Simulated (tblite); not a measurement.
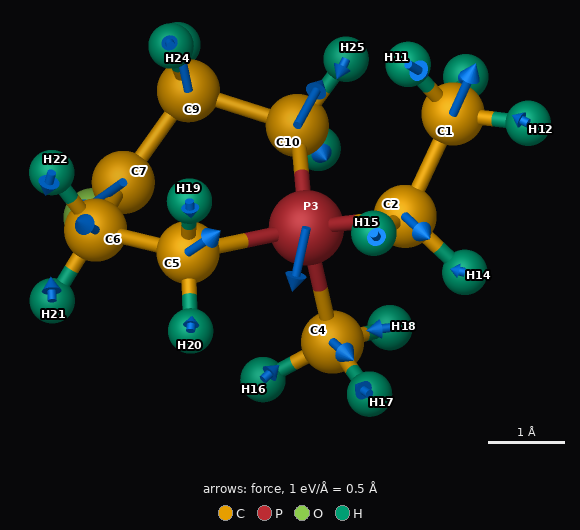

Starting geometry of C$_{8}$H$_{16}$OP (charge +1) with the computed forces as blue arrows. Style: ball-and-stick. Shown at a tilt.

The calculation used GFN2-xTB geometry optimisation, gas phase in tblite. 

Is this structure relaxed? If not, where do the atoms go?

It isn't relaxed: the largest force vector, on a C atom, is 2.68 eV/Å. The final displacements have little in common with the starting forces (cosine between the two patterns 0.10). Over 147 geometry steps the energy falls by 0.808 eV. The atom that moves furthest after the best rigid fit is an H atom (1.34 Å). Largest moves by element: H 1.34 Å, C 0.56 Å, O 0.20 Å, P 0.15 Å. Some distances before and after: C–P 2.789 → 2.913 Å, C–P 1.780 → 1.823 Å, C–H 1.127 → 1.090 Å, C–C 1.486 → 1.521 Å. Bond angles that change, for instance: C–P–C 113.3° → 104.5°, H–C–H 115.4° → 108.9°, P–C–H 104.1° → 110.1°. Among other motions, torsion angles change about C–P by about 60°, C–P by about 30°. The run took 1.3 s on 1 thread of Arm Neoverse V2, on a shared host.
